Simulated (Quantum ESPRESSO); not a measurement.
# 1T-SnSSe, 1 layer: a series in biaxial strain, part 3 of 9

What law, if any, do the results for 1T-SnSSe, 1 layer follow against biaxial strain?

Quantum ESPRESSO 7.5; plane-wave DFT, PBE, GBRV ultrasoft pseudopotentials.

So far. Step 2 (Variable-cell relaxation of the reference):  The last row is no step: it is a fresh SCF in the final cell with a new plane-wave basis, +5 meV from the row before. Step 3 (Relaxing the ions, -4 %): The relaxation lowers the energy by 9 meV an atom.

### Step 4. SCF with pw.x, -4 %

The self-consistent run of this member.

m0.scf.in

```
&control
  prefix = 'm0.scf'
  outdir = './out'
  pseudo_dir = './pseudo'
  calculation = 'scf'
  tprnfor = .true.
  tefield = .true.
  dipfield = .true.
/
&system
  ibrav = 0
  nat = 3
  ntyp = 3
  ecutwfc = 40
  ecutrho = 200
  occupations = 'smearing'
  smearing = 'fd'
  degauss = 0.002
  edir = 3
  emaxpos = 0.97
  eopreg = 0.04
  eamp = 0.0
  nbnd = 17
/
&electrons
  conv_thr = 1e-09
  mixing_beta = 0.4
  electron_maxstep = 120
  mixing_mode = 'plain'
/
ATOMIC_SPECIES
  Se  78.9710  se_pbe_v1.uspp.F.UPF
  Sn  118.7100  sn_pbe_v1.4.uspp.F.UPF
  S   32.0600  s_pbe_v1.4.uspp.F.UPF
CELL_PARAMETERS angstrom
  3.61141231776000 0.00000000000000 0.00000000000000
  -1.80570615840000 3.12757481088000 0.00000000000000
  0.00000000000000 0.00000000000000 17.04787102000000
ATOMIC_POSITIONS crystal
  Se  0.666666666700 0.333333333300 0.407488594400
  Sn  0.000000000000 0.000000000000 0.505624506800
  S   0.333333333300 0.666666666700 0.594483643200
K_POINTS automatic
  12 12 1 0 0 0
```

Run with:

```sh
$ OMP_NUM_THREADS=1 mpirun -n 4 pw.x -nk 4 -in m0.scf.in > m0.scf.out
```

Output:

```text
[banner, memory and clock lines left out]
Program PWSCF v.7.5 starts
[citation notice left out]

[...]
bravais-lattice index     =            0
     lattice parameter (alat)  =       6.8246  a.u.
     unit-cell volume          =    1299.4259 (a.u.)^3
     number of atoms/cell      =            3
     number of atomic types    =            3
     number of electrons       =        26.00
     number of Kohn-Sham states=           17
     kinetic-energy cutoff     =      40.0000  Ry
     charge density cutoff     =     200.0000  Ry
     scf convergence threshold =      1.0E-09
     mixing beta               =       0.4000
     number of iterations used =            8  plain     mixing
     Exchange-correlation=  SLA  PW   PBX  PBC
                           (   1   4   3   4   0   0   0)

[...]
PseudoPot. # 1 for Se read from file:
     ./pseudo/se_pbe_v1.uspp.F.UPF
     Pseudo is Ultrasoft + core correction, Zval =  6.0
     Generated by new atomic code, or converted to UPF format
     Using radial grid of  877 points,  6 beta functions with:
                l(1) =   0
                l(2) =   0
                l(3) =   1
                l(4) =   1
                l(5) =   2
                l(6) =   2
     Q(r) pseudized with  8 coefficients,  rinner =    1.300   1.300   1.300
                                                       1.300   1.300

     PseudoPot. # 2 for Sn read from file:
     ./pseudo/sn_pbe_v1.4.uspp.F.UPF
     Pseudo is Ultrasoft + core correction, Zval = 14.0
     Generated by new atomic code, or converted to UPF format
     Using radial grid of  891 points,  6 beta functions with:
                l(1) =   0
                l(2) =   0
                l(3) =   1
                l(4) =   1
                l(5) =   2
                l(6) =   2
     Q(r) pseudized with  8 coefficients,  rinner =    1.350   1.350   1.350
                                                       1.350   1.350

     PseudoPot. # 3 for S  read from file:
     ./pseudo/s_pbe_v1.4.uspp.F.UPF
     Pseudo is Ultrasoft + core correction, Zval =  6.0
     Generated by new atomic code, or converted to UPF format
     Using radial grid of  907 points,  6 beta functions with:
                l(1) =   0
                l(2) =   0
                l(3) =   1
                l(4) =   1
                l(5) =   2
                l(6) =   2
     Q(r) pseudized with  8 coefficients,  rinner =    1.300   1.300   1.300
                                                       1.300   1.300

     atomic species   valence    mass     pseudopotential
     Se                6.00    78.97100     Se( 1.00)
     Sn               14.00   118.71000     Sn( 1.00)
     S                 6.00    32.06000     S ( 1.00)

     No symmetry found

[...]
number of k points=    74  Fermi-Dirac smearing, width (Ry)=  0.0020
[...]
Dense  grid:    62161 G-vectors     FFT dimensions: (  32,  32, 150)

     Smooth grid:    44487 G-vectors     FFT dimensions: (  27,  27, 135)

     Initial potential from superposition of free atoms

     starting charge      24.9998, renormalised to      26.0000

     negative rho (up, down):  1.603E-04 0.000E+00

     Adding external electric field

     Computed dipole along edir(3) :
        Dipole                0.0716 Ry au,          0.1820 Debye
        Dipole field          0.0007 Ry au,

        Potential amp.       -0.0428 Ry
        Total length         30.9272 bohr

     Starting wfcs are   17 randomized atomic wfcs

     per-process dynamical memory:    69.1 Mb

     Self-consistent Calculation

     iteration #  1     ecut=    40.00 Ry     beta= 0.40
     Davidson diagonalization with overlap
     ethr =  1.00E-02,  avg # of iterations =  3.0

     negative rho (up, down):  6.794E-05 0.000E+00

     Adding external electric field

     Computed dipole along edir(3) :
        Dipole               -0.1802 Ry au,         -0.4581 Debye
        Dipole field         -0.0017 Ry au,

        Potential amp.        0.1078 Ry
        Total length         30.9272 bohr

     total energy              =    -226.91893915 Ry
     estimated scf accuracy    <       0.47892462 Ry

     iteration #  2     ecut=    40.00 Ry     beta= 0.40
[...]
negative rho (up, down):  9.543E-05 0.000E+00

[...]
Dipole                0.2673 Ry au,          0.6794 Debye
[...]
total energy              =    -226.96335924 Ry
     estimated scf accuracy    <       0.14693123 Ry

     iteration #  3     ecut=    40.00 Ry     beta= 0.40
[...]
negative rho (up, down):  1.153E-04 0.000E+00

[...]
Dipole               -0.1149 Ry au,         -0.2921 Debye
[...]
total energy              =    -226.95809253 Ry
     estimated scf accuracy    <       0.34510296 Ry

     iteration #  4     ecut=    40.00 Ry     beta= 0.40
[...]
negative rho (up, down):  1.412E-04 0.000E+00

[...]
Dipole               -0.0490 Ry au,         -0.1246 Debye
[...]
total energy              =    -227.00141254 Ry
     estimated scf accuracy    <       0.02246626 Ry

     iteration #  5     ecut=    40.00 Ry     beta= 0.40
[...]
negative rho (up, down):  1.753E-04 0.000E+00

[...]
Dipole               -0.0338 Ry au,         -0.0859 Debye
[...]
total energy              =    -227.00309162 Ry
     estimated scf accuracy    <       0.00170945 Ry

     iteration #  6     ecut=    40.00 Ry     beta= 0.40
[...]
c_bands:  1 eigenvalues not converged
[...]
negative rho (up, down):  1.844E-04 0.000E+00

[...]
Dipole               -0.0441 Ry au,         -0.1120 Debye
[...]
total energy              =    -227.00335449 Ry
     estimated scf accuracy    <       0.00053551 Ry

[...]
iteration #  9     ecut=    40.00 Ry     beta= 0.40
[...]
negative rho (up, down):  1.907E-04 0.000E+00

[...]
Dipole               -0.0411 Ry au,         -0.1044 Debye
[...]
total energy              =    -227.00349015 Ry
     estimated scf accuracy    <       0.00000090 Ry

     iteration # 10     ecut=    40.00 Ry     beta= 0.40
[...]
negative rho (up, down):  1.913E-04 0.000E+00

[...]
Dipole               -0.0410 Ry au,         -0.1043 Debye
[...]
total energy              =    -227.00349036 Ry
     estimated scf accuracy    <       0.00000004 Ry

     iteration # 11     ecut=    40.00 Ry     beta= 0.40
[...]
negative rho (up, down):  1.917E-04 0.000E+00

[...]
Dipole               -0.0411 Ry au,         -0.1044 Debye
[...]
total energy              =    -227.00349046 Ry
     estimated scf accuracy    <       0.00000001 Ry

     iteration # 12     ecut=    40.00 Ry     beta= 0.40
[...]
negative rho (up, down):  1.922E-04 0.000E+00

[...]
Dipole               -0.0411 Ry au,         -0.1044 Debye
[...]
End of self-consistent calculation

          k = 0.0000 0.0000 0.0000 (  5513 PWs)   bands (ev):

   -22.4389 -22.4389 -22.3789 -22.3559 -22.3559 -15.2256 -13.6892  -7.1157
    -2.8873  -1.9355  -1.9355  -0.8731  -0.8731   0.9330   2.5866   4.0249
     4.0249

          k = 0.0000 0.0962 0.0000 (  5510 PWs)   bands (ev):

   -22.4423 -22.4337 -22.3756 -22.3601 -22.3564 -15.1451 -13.6254  -7.1030
    -2.8454  -2.4683  -2.0850  -1.4184  -0.9211   1.2674   3.0335   3.7296
     4.1921

[...]
the Fermi energy is    -0.5616 ev

!    total energy              =    -227.00349047 Ry
     estimated scf accuracy    <          2.9E-10 Ry
     smearing contrib. (-TS)   =      -0.00000002 Ry
     internal energy E=F+TS    =    -227.00349045 Ry

     The total energy is F=E-TS. E is the sum of the following terms:
     one-electron contribution =    -699.58476143 Ry
     hartree contribution      =     357.30649539 Ry
     xc contribution           =     -81.27275511 Ry
     ewald contribution        =     196.54751437 Ry
     electric field correction =       0.00001632 Ry

     convergence has been achieved in  12 iterations

     negative rho (up, down):  1.922E-04 0.000E+00

     Forces acting on atoms (cartesian axes, Ry/au):

     atom    1 type  1   force =     0.00000054    0.00000071   -0.00023552
     atom    2 type  2   force =    -0.00000114   -0.00000145    0.00036384
     atom    3 type  3   force =     0.00000060    0.00000074   -0.00012832

     Total force =     0.000452     Total SCF correction =     0.000051
     SCF correction compared to forces is large: reduce conv_thr to get better values

[...]
```

Elapsed: 94 s, on 4 MPI ranks of Arm Neoverse N1, shared host; peak memory 0.5 GiB; 6.3 min of CPU time.

Read from the output:

| Item | Value |
| --- | --- |
| free energy | -3088.5398 eV |
| Fermi energy | -0.5616 eV |
| dipole along the normal | -0.02174 e·Å |
| valence top, on the run's zero | -0.8731 eV |
| conduction bottom, on the run's zero | -0.2502 eV |
| gap by band count | 0.6229 eV |

### Step 5. Potential by pp.x, -4 %

plot_num = 11 writes the bare and Hartree potential, from which vacuum levels or, in a crystal, the mean potential are read.

m0.pot.in

```
&inputpp
  prefix = 'm0.scf'
  outdir = './out'
  filplot = 'm0.pot.dat'
  plot_num = 11
/
```

Run with:

```sh
$ OMP_NUM_THREADS=1 mpirun -n 4 pp.x -in m0.pot.in > m0.pot.out
```

Output:

```text
[banner, memory and clock lines left out]
Program POST-PROC v.7.5 starts

          URL

     ./out/m0.scf.save/

     IMPORTANT: XC functional enforced from input :
     Exchange-correlation= PBE
                           (   1   4   3   4   0   0   0)
     Any further DFT definition will be discarded
     Please, verify this is what you really want

     negative rho (up, down):  1.922E-04 0.000E+00

     Adding external electric field

     Computed dipole along edir(3) :
        Dipole               -0.0411 Ry au,         -0.1044 Debye
        Dipole field         -0.0004 Ry au,

        Potential amp.        0.0246 Ry
        Total length         30.9272 bohr

     Calling punch_plot, plot_num =  11

     Adding external electric field

     Computed dipole along edir(3) :
        Dipole               -0.0411 Ry au,         -0.1044 Debye
        Dipole field         -0.0004 Ry au,

        Potential amp.        0.0246 Ry
        Total length         30.9272 bohr

     Writing data to file  m0.pot.dat
     Message from routine chdens:
     namelist plot not found or invalid, exiting
```

Run time: 1.5 s. Hardware: 4 MPI ranks; peak memory 0.09 GiB.

Numbers from this step:

| Property | Result |
| --- | --- |
| slope of the potential above | 1.14e-4 eV/Å |
| upper vacuum line continued to the top atoms, over the valence top | 5.822 eV |
| slope of the potential below | -5.37e-5 eV/Å |
| lower vacuum line continued to the bottom atoms, over the valence top | 5.474 eV |
| vacuum level at the upper face over the valence top of the mesh | 5.822 eV |
| vacuum level at the lower face over the valence top of the mesh | 5.474 eV |

Electrostatic potential energy of an electron, with the sawtooth; zero at the highest filled level of the SCF mesh. The potential energy, planar mean by z:

```tsv
z (Å)	potential energy, planar mean (eV)
0	5.56
1	5.47
2	5.47
3	5.47
4	5.47
5	5.34
6	2.79
7	-12.4
8	-6.74
9	-10.4
10	-9.48
11	3.12
12	5.70
13	5.82
14	5.82
15	5.82
16	5.82
```

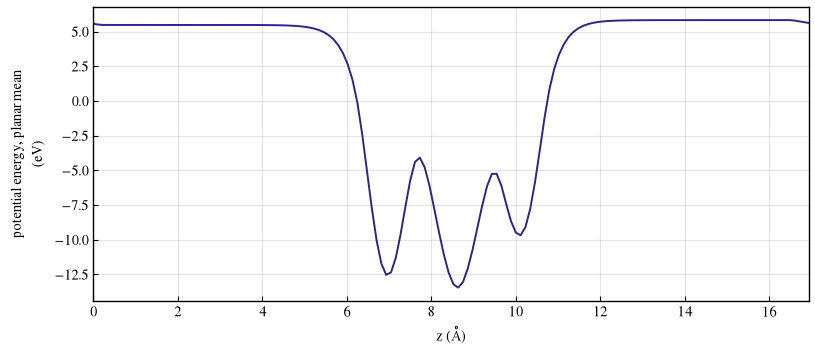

Potential energy, planar mean against z.

(Part 3 of 9 ends here.)

[Logs are printed without paths, hosts, clocks, repeated set-up lines and the standing remarks that a program may print on its own settings, such as how far it seeks lower states.]

[Hosts, paths, dates, database ids (printed as entryN), source tags and the programs' standing remarks are cut or masked in the printed files.]

[Maps of the electrostatic potential energy from the unnamed code leave out the sawtooth potential of an applied field or a dipole correction, so their vacuum need not be flat; planar profiles and work functions include it.]
